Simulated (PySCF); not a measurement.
# C₄H₆Br₂N₂Ni: ligand-field states, spin distribution

Aim: compute the ligand-field states, spin distribution of C₄H₆Br₂N₂Ni (`CC#[N]->[Ni]([Br])([Br])<-[N]#CC`).

Programs: PySCF 2.14.0, with routines of our own; each step states its level. All values are computed. Atoms count from 0.

## 1. The system as given

15 atoms, charge 0, states of the metal's open shell are computed; geometry from: GFN2-xTB, shaken.

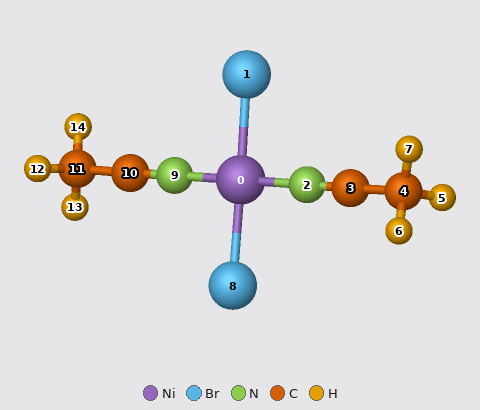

The starting geometry (nickel purple, bromine blue, nitrogen green, carbon orange, hydrogen amber); sticks join atoms by distance alone.

## 2. Optimising the geometry at B3LYP-D3(BJ)/def2-SVP

Job settings and geometry (Å):

```
{"job": {"xc": "B3LYP", "basis": "def2-SVP", "d3": "d3bj", "grid": 1, "maxiter": 40, "kind": "geom"}, "charge": 0, "metal": "Ni", "open_shell": "d8"}
Ni    -0.000700     0.004500    -0.002070
Br     2.314490     0.003910     0.006590
N     -0.010220     1.756720    -0.005450
C     -0.022070     2.893320     0.005080
C     -0.011600     4.295300    -0.005590
H     -0.114510     4.653680     1.009340
H     -0.873290     4.651490    -0.638080
H      0.924450     4.653660    -0.414580
Br    -2.325750    -0.014470    -0.056180
N     -0.001180    -1.737220     0.000980
C     -0.013760    -2.892950    -0.015730
C      0.003130    -4.293190    -0.008020
H     -0.028650    -4.660300    -1.031270
H     -0.854160    -4.672740     0.554830
H      0.910660    -4.667790     0.498010
```

Run with:

```sh
OMP_NUM_THREADS=1 python lf_run.py task.json out
```

The driver reads the jobs from task.json and runs them one after another.

Output:

```text
step   0  E = -6921.37253191  max force = 0.045393
step   1  E = -6921.38386834  max force = 0.014563
step   2  E = -6921.38448019  max force = 0.004596
step   3  E = -6921.38427139  max force = 0.003668
step   4  E = -6921.38455532  max force = 0.001566
step   5  E = -6921.38460598  max force = 0.000355
step   6  E = -6921.38461022  max force = 0.000264
optimisation converged
```

Run time: 4.7 min. Hardware: 1 thread of Arm Neoverse V2, shared host; peak memory 0.92 GiB.

The steps of the relaxation: (the energy doesn't fall at every step)

```
step  energy from step 0 (eV)  largest force component (eV/Å)
   0                   0.0000                          2.3342
   1                  -0.3085                          0.7489
   2                  -0.3251                          0.2363
   3                  -0.3194                          0.1886
   4                  -0.3272                          0.0805
   5                  -0.3286                          0.0183
   6                  -0.3287                          0.0136
```

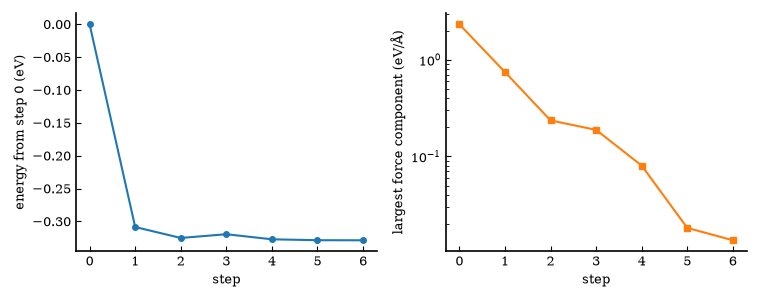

Energy and force, step by step.

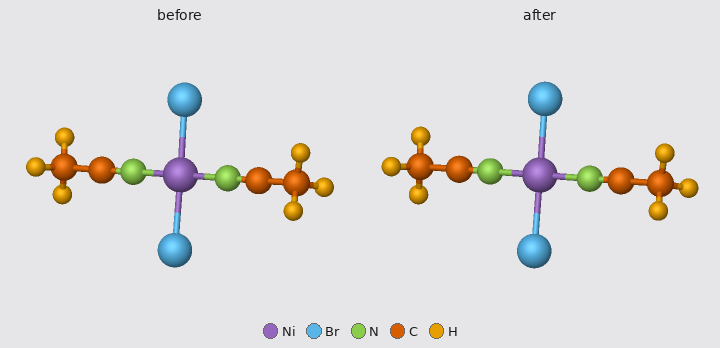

Before and after, at one scale.

Close pairs (by a distance rule), those that changed most:

```
   bond  before (Å)  after (Å)  change (Å)
 Ni0–N9       1.742      1.841      +0.100
 Ni0–N2       1.752      1.842      +0.090
C10–C11       1.400      1.452      +0.052
  C3–C4       1.402      1.452      +0.050
Ni0–Br1       2.315      2.347      +0.032
  C4–H6       1.127      1.100      -0.026
Ni0–Br8       2.326      2.347      +0.021
  C4–H5       1.081      1.101      +0.019
```

The next job starts from the end point, and lists it.

```
                         at the end point                value
  point group (found at 0.08 Å tolerance)                   C1
rotational constants (GHz, main isotopes)  0.577, 0.545, 0.281
                        dipole moment (D)                 0.12
```

## 3. Ligand-field states: state-averaged CASSCF

Job settings and geometry (Å):

```
{"job": {"kind": "lf", "basis": {"metal": "x2c-TZVPall", "ligand": "x2c-SVPall"}, "nevpt": true, "tol": 5}, "charge": 0, "metal": "Ni", "open_shell": "d8"}
Ni     0.000000     0.000000     0.000000
Br     2.347454     0.000857    -0.012048
N      0.000683     1.841845     0.006920
C      0.004081     2.993526     0.015209
C      0.013945     4.445513     0.021658
H     -0.072262     4.814446     1.054932
H     -0.833698     4.829664    -0.565694
H      0.954502     4.816325    -0.412988
Br    -2.347022    -0.000662    -0.012045
N     -0.000509    -1.841362     0.006919
C     -0.006281    -2.993063     0.012973
C     -0.011454    -4.445023     0.028108
H     -0.072223    -4.828827    -1.001562
H     -0.879345    -4.811380     0.596982
H      0.912546    -4.818914     0.494477
```

Method: state-averaged CASSCF of the metal d shell, SC-NEVPT2 on the averaged canonical orbitals, state-interaction spin-orbit coupling.

Output:

```text
basis functions 226, electrons 142, active (8e, 5o)
stage 1: DIIS on the effective Fock matrix, level shift 0.30
cycle   1  E = -6981.6167830383  dE = -6.982e+03  max|g| = 3.918e+00
cycle   2  E = -6983.4182715177  dE = -1.801e+00  max|g| = 3.249e+00
cycle   3  E = -6976.7556794039  dE =  6.663e+00  max|g| = 5.252e+00
cycle   4  E = -6989.5263002377  dE = -1.277e+01  max|g| = 1.057e+00
cycle   5  E = -6990.7496211773  dE = -1.223e+00  max|g| = 1.765e-01
cycle   6  E = -6990.8682785235  dE = -1.187e-01  max|g| = 8.743e-02
cycle   7  E = -6990.8595530020  dE =  8.726e-03  max|g| = 6.221e-02
cycle   8  E = -6990.8740974078  dE = -1.454e-02  max|g| = 5.278e-02
cycle   9  E = -6990.7890209006  dE =  8.508e-02  max|g| = 1.505e-01
cycle  10  E = -6990.5472627578  dE =  2.418e-01  max|g| = 3.332e-01
cycle  11  E = -6990.2798471615  dE =  2.674e-01  max|g| = 5.278e-01
cycle  12  E = -6990.0398013709  dE =  2.400e-01  max|g| = 8.111e-01
cycle  13  E = -6989.9364946450  dE =  1.033e-01  max|g| = 9.648e-01
cycle  14  E = -6989.9164703104  dE =  2.002e-02  max|g| = 9.941e-01
cycle  15  E = -6989.9087817430  dE =  7.689e-03  max|g| = 9.349e-01
stage 2: quasi-Newton rotations from the point of smallest gradient
cycle  17  E = -6990.8831975227  dE = -9.100e-03  max|g| = 1.516e-02
cycle  18  E = -6990.8834012033  dE = -2.037e-04  max|g| = 3.272e-03
cycle  19  E = -6990.8834213444  dE = -2.014e-05  max|g| = 2.368e-03
cycle  20  E = -6990.8834273735  dE = -6.029e-06  max|g| = 9.030e-04
cycle  21  E = -6990.8834283861  dE = -1.013e-06  max|g| = 3.396e-04
cycle  22  E = -6990.8834286374  dE = -2.513e-07  max|g| = 1.756e-04
cycle  23  E = -6990.8834287089  dE = -7.148e-08  max|g| = 9.649e-05
cycle  24  E = -6990.8834287258  dE = -1.691e-08  max|g| = 2.185e-05
cycle  25  E = -6990.8834287285  dE = -2.727e-09  max|g| = 1.326e-05
cycle  26  E = -6990.8834287288  dE = -3.101e-10  max|g| = 4.674e-06
converged average energy = -6990.8834287288

 mult deg   label        CASSCF/cm-1   NEVPT2/cm-1
   1   1   1D                  0.0           0.0
   3   1   3F              -7511.3         204.7
   3   1   3F              -7483.9         792.0
   3   1   3F              -4785.9        3708.8
   3   1   3F               -359.6        8468.5
   1   1   1D               9565.8       14922.4
   1   1   1D              10099.0       16239.9
   1   1   1D              11626.6       18100.6
   1   1   1G              13317.9       18597.7
   3   1   3F               5479.5       18662.6
   3   1   3F               5836.4       19630.0
   3   1   3F               6264.4       20138.8
   3   1   3P              15906.8       25335.0
   1   1   1D              21770.9       33222.1
   3   1   3P              24177.2       34218.2
   1   1   1G              23504.4       34339.7
   3   1   3P              23657.3       34794.9
   1   1   1G              25320.5       35677.2
   1   1   1G              26856.7       37919.4
   1   1   1G              28725.7       39467.1
   1   1   1G              30923.7       42067.6
   1   1   1G              30820.4       42173.2
   1   1   1G              31795.5       43792.0
   1   1   1G              31883.5       44007.4
   1   1   1S              62239.9       65965.5

spin-orbit levels / cm-1
      0.00  x1  1D 0.64 3F 0.33
    148.32  x1  3F 0.74 3F 0.26
    149.51  x1  3F 0.72 3F 0.27
    652.58  x1  3F 0.65 1D 0.34
    985.33  x1  3F 0.96 3F 0.03
   1297.23  x1  3F 0.69 3F 0.24 3F 0.07
   1457.85  x1  3F 0.72 3F 0.27
   4094.57  x1  3F 0.96
   4120.30  x1  3F 0.96 3F 0.03
   4220.63  x1  3F 0.93 3F 0.04
   8805.09  x1  3F 0.99
   8825.58  x1  3F 0.99
   8866.23  x1  3F 0.98
  15165.59  x1  1D 0.97
  16485.79  x1  1D 0.97
  18289.81  x1  1D 0.94 3F 0.05
  18583.40  x1  3F 0.75 3F 0.24
  18637.72  x1  3F 0.73 3F 0.26
  18777.41  x1  1G 0.64 3F 0.32 3F 0.04
  19124.51  x1  3F 0.67 1G 0.32
  19695.54  x1  3F 0.76 3F 0.23
  19973.03  x1  3F 0.49 3F 0.35 3F 0.15
  20436.46  x1  3F 0.74 3F 0.25
  20579.32  x1  3F 0.96 1G 0.04
  20902.83  x1  3F 0.71 3F 0.23 1D 0.04
  21020.55  x1  3F 0.49 3F 0.39 3F 0.09
  25685.06  x1  3P 0.99
  25707.48  x1  3P 0.99
  25720.31  x1  3P 0.98
  32924.76  x1  1D 0.70 3P 0.19 3P 0.11
```

Run time: 35 s. Hardware: 1 thread of Arm Neoverse V2, shared host; peak memory 0.72 GiB.

From this job:

```
             quantity     value
spin-orbit constant ζ  624 cm⁻¹
```

Powder susceptibility:

```
T (K)  χT (cm³ K/mol)  μ(eff)
    2           0.008    0.25
    5           0.019    0.39
   10           0.039    0.56
   20           0.077    0.79
   30           0.118    0.97
   50           0.232    1.36
   75           0.428    1.85
  100           0.621    2.23
  150           0.910    2.70
  200           1.098    2.96
  250           1.227    3.13
  300           1.321    3.25
```

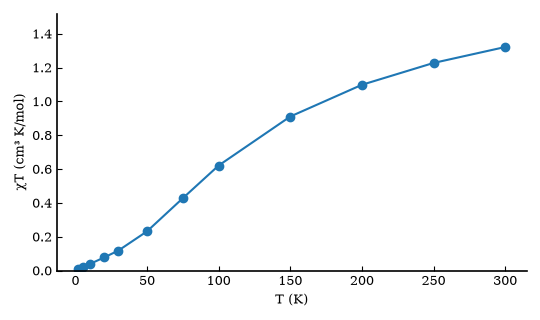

χT against temperature.

## 4. Spin distribution: unrestricted DFT, spin states

Settings changed since step 3:

```diff
@@ -1,2 +1,2 @@
-{"job": {"kind": "lf", "basis": {"metal": "x2c-TZVPall", "ligand": "x2c-SVPall"}, "nevpt": true, "tol": 5}, "charge": 0, "metal": "Ni", "open_shell": "d8"}
+{"job": {"kind": "spin", "xc": "M06"}, "charge": 0, "metal": "Ni", "open_shell": "d8"}
 Ni     0.000000     0.000000     0.000000
```

Method: unrestricted DFT energies of the spin multiplicities at one geometry, beside CASSCF and NEVPT2 of the metal shell.

Output:

```text
multiplicity 3
final grid: 138240 points
cycle   1  E = -6997.5406926742  dE = -9.874e-02  |g| = 1.623e-01  |ddm| = 9.111e-01
cycle   2  E = -6997.5419855089  dE = -1.293e-03  |g| = 1.567e-01  |ddm| = 3.536e-01
cycle   3  E = -6997.5514859612  dE = -9.500e-03  |g| = 7.073e-02  |ddm| = 1.960e-01
cycle   4  E = -6997.5531102120  dE = -1.624e-03  |g| = 3.202e-02  |ddm| = 5.177e-02
cycle   5  E = -6997.5533032728  dE = -1.931e-04  |g| = 3.078e-02  |ddm| = 3.929e-02
cycle   6  E = -6997.5535676215  dE = -2.643e-04  |g| = 7.248e-03  |ddm| = 2.130e-02
cycle   7  E = -6997.5536062050  dE = -3.858e-05  |g| = 4.162e-03  |ddm| = 1.438e-02
cycle   8  E = -6997.5536197425  dE = -1.354e-05  |g| = 1.473e-03  |ddm| = 7.631e-03
cycle   9  E = -6997.5536247551  dE = -5.013e-06  |g| = 5.616e-04  |ddm| = 5.819e-03
cycle  10  E = -6997.5536260751  dE = -1.320e-06  |g| = 2.516e-04  |ddm| = 3.793e-03
cycle  11  E = -6997.5536261760  dE = -1.009e-07  |g| = 9.343e-05  |ddm| = 9.601e-04
converged SCF energy = -6997.5536261760
multiplicity 1
final grid: 138240 points
cycle   1  E = -6997.5761973886  dE = -1.279e-01  |g| = 1.664e-01  |ddm| = 9.618e-01
cycle   2  E = -6997.5362781896  dE =  3.992e-02  |g| = 4.444e-01  |ddm| = 4.409e-01
cycle   3  E = -6997.5861741778  dE = -4.990e-02  |g| = 1.556e-01  |ddm| = 2.487e-01
cycle   4  E = -6997.5909406240  dE = -4.766e-03  |g| = 2.482e-02  |ddm| = 8.603e-02
cycle   5  E = -6997.5911332972  dE = -1.927e-04  |g| = 2.063e-02  |ddm| = 3.440e-02
cycle   6  E = -6997.5912924135  dE = -1.591e-04  |g| = 5.520e-03  |ddm| = 1.519e-02
cycle   7  E = -6997.5913053825  dE = -1.297e-05  |g| = 8.769e-04  |ddm| = 5.889e-03
cycle   8  E = -6997.5913067256  dE = -1.343e-06  |g| = 5.235e-04  |ddm| = 2.501e-03
cycle   9  E = -6997.5913072294  dE = -5.039e-07  |g| = 1.533e-04  |ddm| = 1.893e-03
converged SCF energy = -6997.5913072294
```

It took 1.7 min on 1 thread of Arm Neoverse V2, shared host; peak memory 0.99 GiB.

## 5. Ligand-field states: state-averaged CASSCF (loose 0.01)

Settings changed since step 4:

```diff
@@ -1,2 +1,2 @@
-{"job": {"kind": "spin", "xc": "M06"}, "charge": 0, "metal": "Ni", "open_shell": "d8"}
+{"job": {"kind": "lf", "basis": {"metal": "x2c-TZVPall", "ligand": "x2c-SVPall"}, "nevpt": true, "tol": 5, "max_cycle": 50, "conv": 0.01}, "charge": 0, "metal": "Ni", "open_shell": "d8"}
 Ni     0.000000     0.000000     0.000000
```

With the program's defaults for keys left out, this is: state-averaged CASSCF of the metal d shell, SC-NEVPT2 on the averaged canonical orbitals, state-interaction spin-orbit coupling.

Output:

```text
basis functions 226, electrons 142, active (8e, 5o)
stage 1: DIIS on the effective Fock matrix, level shift 0.30
cycle   1  E = -6981.6167830383  dE = -6.982e+03  max|g| = 3.918e+00
cycle   2  E = -6983.4182715177  dE = -1.801e+00  max|g| = 3.249e+00
cycle   3  E = -6976.7556794039  dE =  6.663e+00  max|g| = 5.252e+00
cycle   4  E = -6989.5263002377  dE = -1.277e+01  max|g| = 1.057e+00
cycle   5  E = -6990.7496211773  dE = -1.223e+00  max|g| = 1.765e-01
cycle   6  E = -6990.8682785235  dE = -1.187e-01  max|g| = 8.743e-02
cycle   7  E = -6990.8595530020  dE =  8.726e-03  max|g| = 6.221e-02
cycle   8  E = -6990.8740974078  dE = -1.454e-02  max|g| = 5.278e-02
cycle   9  E = -6990.7890209006  dE =  8.508e-02  max|g| = 1.505e-01
cycle  10  E = -6990.5472627578  dE =  2.418e-01  max|g| = 3.332e-01
cycle  11  E = -6990.2798471615  dE =  2.674e-01  max|g| = 5.278e-01
cycle  12  E = -6990.0398013709  dE =  2.400e-01  max|g| = 8.111e-01
cycle  13  E = -6989.9364946450  dE =  1.033e-01  max|g| = 9.648e-01
cycle  14  E = -6989.9164703104  dE =  2.002e-02  max|g| = 9.941e-01
cycle  15  E = -6989.9087817430  dE =  7.689e-03  max|g| = 9.349e-01
stage 2: quasi-Newton rotations from the point of smallest gradient
cycle  17  E = -6990.8831975227  dE = -9.100e-03  max|g| = 1.516e-02
cycle  18  E = -6990.8834012033  dE = -2.037e-04  max|g| = 3.272e-03
converged average energy = -6990.8834012033

 mult deg   label        CASSCF/cm-1   NEVPT2/cm-1
   1   1   1D                  0.0           0.0
   3   1   3F              -7525.3         339.8
   3   1   3F              -7476.7         887.5
   3   1   3F              -4778.3        3816.7
   3   1   3F               -354.5        8633.0
   1   1   1D               9549.1       15053.6
   1   1   1D              10088.2       16329.3
   1   1   1D              11611.0       18196.4
   1   1   1G              13319.8       18711.5
   3   1   3F               5476.0       18898.5
   3   1   3F               5848.7       19845.8
   3   1   3F               6263.3       20355.1
   3   1   3P              15887.1       25504.1
   1   1   1D              21763.5       33427.9
   3   1   3P              24163.3       34426.2
   1   1   1G              23515.5       34564.0
   3   1   3P              23628.1       34970.8
   1   1   1G              25312.3       35906.1
   1   1   1G              26847.7       38120.3
   1   1   1G              28703.1       39686.7
   1   1   1G              30907.4       42283.0
   1   1   1G              30801.6       42383.9
   1   1   1G              31770.7       43971.3
   1   1   1G              31856.6       44185.4
   1   1   1S              62213.3       66150.1

spin-orbit levels / cm-1
      0.00  x1  1D 0.72 3F 0.25
    230.14  x1  3F 0.72 3F 0.27
    230.79  x1  3F 0.71 3F 0.29
    705.27  x1  3F 0.73 1D 0.26
   1039.14  x1  3F 0.96 3F 0.03
   1361.53  x1  3F 0.68 3F 0.25 3F 0.07
   1522.65  x1  3F 0.71 3F 0.28
   4159.92  x1  3F 0.97
   4185.74  x1  3F 0.96 3F 0.03
   4286.30  x1  3F 0.93 3F 0.04
   8927.20  x1  3F 0.99
   8947.48  x1  3F 0.99
   8986.70  x1  3F 0.98
  15256.82  x1  1D 0.97
  16536.54  x1  1D 0.97
  18350.30  x1  1D 0.95 3F 0.05
  18770.79  x1  3F 0.75 3F 0.25
  18823.46  x1  3F 0.73 3F 0.26
  18884.20  x1  1G 0.76 3F 0.20 3F 0.04
  19285.83  x1  3F 0.80 1G 0.20
  19869.31  x1  3F 0.76 3F 0.23
  20149.93  x1  3F 0.49 3F 0.34 3F 0.15
  20614.90  x1  3F 0.74 3F 0.25
  20749.66  x1  3F 0.96 1G 0.03
  21069.55  x1  3F 0.72 3F 0.24 1D 0.04
  21192.80  x1  3F 0.49 3F 0.39 3F 0.09
  25811.94  x1  3P 0.99
  25834.07  x1  3P 0.99
  25846.68  x1  3P 0.98
  33084.91  x1  1D 0.70 3P 0.18 3P 0.12
```

Wall time 28 s (1 thread of Arm Neoverse V2, shared host); peak memory 0.73 GiB.

These settings were drawn to be risky; the run ended normally, but its values are left out of the summary.

## 6. Summary of results

| quantity | value |
| --- | --- |
| point group | C1 |
| rotational constants (main isotopes) | 0.58, 0.54, 0.28 GHz |
| spin-orbit constant ζ (step 3, state-averaged CASSCF) | 624 cm⁻¹ |
| ground multiplicity, μ(eff) at 300 K (step 3, 4 donors at 1.84 to 2.35 Å) | 1, 3.25 μB |

**Reading.** Relaxing lowered the energy by 0.329 eV in 6 steps; the close pair that moved most is Ni0–N9, from 1.742 to 1.841 Å. No frequency check was run at this level, so the end point may be a saddle. In step 3 the ground spin is not settled: NEVPT2 puts multiplicity 1 lowest, 205 cm⁻¹ below multiplicity 3, and CASSCF favours 3. In step 3, χT goes from 0.01 at 2 K to 1.32 cm³ K/mol at 300 K, as higher levels fill or mix in.
